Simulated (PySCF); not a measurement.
**Two runs on C₂H₈N₂OSi**

System: C₂H₈N₂OSi, SMILES CN[SiH2]C(N)=O.
Method of run 1: TDDFT PBE0/def2-SVP, vertical, gas phase, core orbitals frozen in the response (PySCF 2.14.0).

The geometry comes from this level: PBE0-D3(BJ)/def2-SVP. Text and figures count atoms from 1; the logs count them from 0 in places.

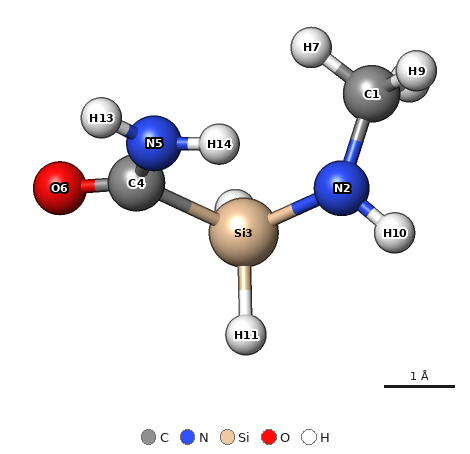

Figure 1. The structure (ball-and-stick view, seen at a tilt; atoms are numbered from 1 in the order of the input).

### The input, run 1
```
{"job": {"kind": "uv", "xc": "PBE0", "basis": "def2-SVP"}, "charge": 0, "multiplicity": 1}
C     -1.586862     0.836937     0.680990
N     -0.619168     0.528135    -0.351020
Si    -0.071812    -1.099273    -0.651513
C      1.130857    -1.601245     0.767385
N      1.580260    -0.561034     1.514677
O      1.459504    -2.759819     0.942474
H     -1.371299     0.242141     1.583127
H     -2.635958     0.626978     0.396247
H     -1.527693     1.896812     0.979296
H     -0.679431     1.144605    -1.154458
H      0.667770    -1.079073    -1.946872
H     -1.154283    -2.129792    -0.697618
H      2.250518    -0.724037     2.258061
H      1.295518     0.381877     1.279141
```

The first line tells a small driver script what to run in PySCF; the rest is the geometry in Å.

Launched with:
```bash
OMP_NUM_THREADS=1 python <driver script> task.json out
```

Hardware: 1 CPU thread, shared host.

### Output (run 1)
```
coarse grid: 11968 points
cycle   1  E = -554.3422468223  dE =  6.415e-01  |g| = 8.394e-01  |ddm| = 3.721e+00
cycle   2  E = -553.7399134079  dE =  6.023e-01  |g| = 1.872e+00  |ddm| = 2.996e+00
cycle   3  E = -554.4818145806  dE = -7.419e-01  |g| = 2.278e-01  |ddm| = 2.349e+00
cycle   4  E = -554.4910347925  dE = -9.220e-03  |g| = 1.077e-01  |ddm| = 2.795e-01
cycle   5  E = -554.4934851449  dE = -2.450e-03  |g| = 1.820e-02  |ddm| = 9.815e-02
cycle   6  E = -554.4935618736  dE = -7.673e-05  |g| = 5.491e-03  |ddm| = 2.172e-02
cycle   7  E = -554.4935689217  dE = -7.048e-06  |g| = 1.269e-03  |ddm| = 6.872e-03
final grid: 110512 points
cycle   8  E = -554.5621090703  dE = -4.143e-07  |g| = 1.306e-02  |ddm| = 2.208e-02
cycle   9  E = -554.5620036240  dE =  1.054e-04  |g| = 2.621e-02  |ddm| = 3.190e-02
cycle  10  E = -554.5621435684  dE = -1.399e-04  |g| = 2.333e-03  |ddm| = 2.313e-02
cycle  11  E = -554.5621447868  dE = -1.218e-06  |g| = 2.377e-04  |ddm| = 2.256e-03
cycle  12  E = -554.5621447986  dE = -1.184e-08  |g| = 1.197e-04  |ddm| = 3.565e-04
cycle  13  E = -554.5621448017  dE = -3.047e-09  |g| = 2.388e-05  |ddm| = 1.107e-04
cycle  14  E = -554.5621448018  dE = -1.487e-10  |g| = 5.619e-06  |ddm| = 3.532e-05
converged SCF energy = -554.5621448018

Static polarisability (au): isotropic 60.630, principal 49.721 63.870 68.298

Singlet excitations
state   eV       nm        f      main configurations
  1   4.7352    261.8   0.00476   H->L 0.90
  2   6.0568    204.7   0.00413   H-1->L 0.62, H->L+1 0.26
  3   6.3483    195.3   0.00305   H->L+1 0.63, H-1->L 0.30
  4   6.9600    178.1   0.01384   H-2->L 0.45, H-1->L+1 0.29, H->L+2 0.20
  5   7.0661    175.5   0.05573   H->L+2 0.69, H-1->L+1 0.21
  6   7.2847    170.2   0.03632   H-1->L+1 0.32, H-2->L 0.27, H->L+3 0.14
  7   7.4357    166.7   0.05293   H->L+3 0.82
  8   7.6333    162.4   0.00293   H->L+4 0.45, H-2->L+1 0.36, H-1->L+2 0.08
  9   7.8283    158.4   0.00179   H-1->L+2 0.72, H-2->L+1 0.12
 10   7.8642    157.7   0.10207   H->L+4 0.41, H-2->L+1 0.24, H-1->L+2 0.12

Triplet excitations (Tamm-Dancoff, eV): 4.0598 5.0131 5.7757 6.1878
```

The input of run 2 differs as follows (lines with − go, lines with + come):
```diff
-"basis": "def2-SVP"
+"basis": "6-31G*"
```

Predict how the results change.

The total energy of run 2 is 160.2 kcal/mol lower, which measures the change of settings and not a stability. The HOMO goes from −6.41 to −6.31 eV. The LUMO goes from 0.17 to 0.37 eV. The lowest excitation goes from 4.74 to 4.80 eV. The strongest computed line goes from 7.86 to 7.34 eV (the strongest in each run, whichever transition that is). The number of SCF iterations is the same. The basis functions go from 128 to 104.

### Output (run 2)
```
coarse grid: 11968 points
cycle   1  E = -554.7248909645  dE =  6.884e-01  |g| = 8.462e-01  |ddm| = 3.452e+00
cycle   2  E = -554.1254990910  dE =  5.994e-01  |g| = 1.868e+00  |ddm| = 2.746e+00
cycle   3  E = -554.8664858610  dE = -7.410e-01  |g| = 2.392e-01  |ddm| = 2.174e+00
cycle   4  E = -554.8770222529  dE = -1.054e-02  |g| = 1.067e-01  |ddm| = 2.899e-01
cycle   5  E = -554.8794212180  dE = -2.399e-03  |g| = 1.989e-02  |ddm| = 1.002e-01
cycle   6  E = -554.8795145002  dE = -9.328e-05  |g| = 5.391e-03  |ddm| = 2.283e-02
cycle   7  E = -554.8795213794  dE = -6.879e-06  |g| = 1.289e-03  |ddm| = 6.351e-03
final grid: 110512 points
cycle   8  E = -554.8174083413  dE =  1.739e-07  |g| = 1.307e-02  |ddm| = 1.857e-02
cycle   9  E = -554.8173094875  dE =  9.885e-05  |g| = 2.561e-02  |ddm| = 3.043e-02
cycle  10  E = -554.8174435005  dE = -1.340e-04  |g| = 2.647e-03  |ddm| = 2.192e-02
cycle  11  E = -554.8174450587  dE = -1.558e-06  |g| = 2.523e-04  |ddm| = 2.357e-03
cycle  12  E = -554.8174450714  dE = -1.272e-08  |g| = 1.312e-04  |ddm| = 3.729e-04
cycle  13  E = -554.8174450751  dE = -3.696e-09  |g| = 2.717e-05  |ddm| = 1.197e-04
cycle  14  E = -554.8174450753  dE = -1.928e-10  |g| = 6.174e-06  |ddm| = 4.368e-05
converged SCF energy = -554.8174450753

Static polarisability (au): isotropic 58.352, principal 46.207 62.044 66.805

Singlet excitations
state   eV       nm        f      main configurations
  1   4.8003    258.3   0.00397   H->L 0.89
  2   6.0898    203.6   0.00783   H->L+1 0.53, H-1->L 0.33
  3   6.3368    195.7   0.00172   H-1->L 0.58, H->L+1 0.39
  4   6.9516    178.4   0.01956   H-2->L 0.44, H-1->L+1 0.29, H->L+2 0.21
  5   7.1308    173.9   0.05126   H-1->L+1 0.52, H->L+2 0.40
  6   7.3387    168.9   0.06567   H-2->L 0.31, H->L+2 0.27, H-2->L+1 0.23
  7   7.6769    161.5   0.03596   H-2->L+1 0.60, H-1->L+2 0.13, H->L+4 0.10
  8   7.8656    157.6   0.04136   H->L+3 0.57, H-1->L+2 0.34
  9   7.9570    155.8   0.00955   H-1->L+2 0.43, H->L+3 0.34
 10   8.0963    153.1   0.01987   H->L+4 0.53, H-2->L+2 0.33

Triplet excitations (Tamm-Dancoff, eV): 4.1351 5.0349 5.7746 6.1764
```

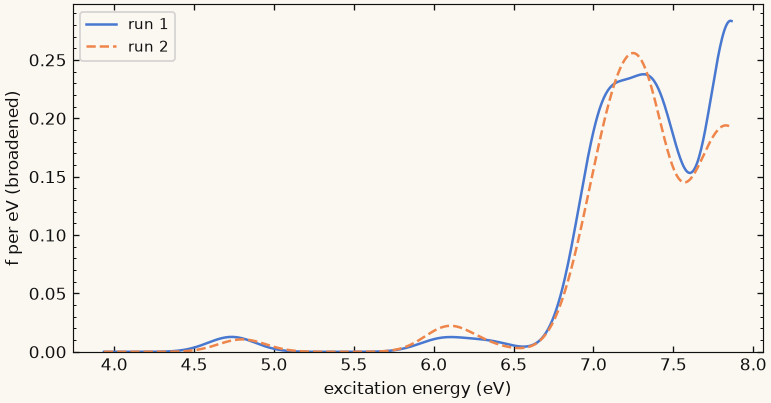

Figure 2. Absorption of the two runs from their computed states, each broadened by a Gaussian of 0.35 eV full width; the range ends where the shorter list of states ends.

### The two runs side by side

| quantity | run 1 | run 2 |
| --- | --- | --- |
| outcome | converged | converged |
| total energy (hartree) | −554.562145 | −554.817445 |
| HOMO (eV) | −6.41 | −6.31 |
| LUMO (eV) | 0.17 | 0.37 |
| dipole moment (D) | 4.58 | 4.57 |
| lowest excitation (eV) | 4.74 | 4.80 |
| SCF iterations | 14 | 14 |
| strongest computed line (eV) | 7.86 | 7.34 |
| basis functions | 128 | 104 |
| wall time (shared host) | 16 s | 12 s |

Hardware for the timed runs behind this: one thread of Arm Neoverse V2. The machines were shared with other jobs.
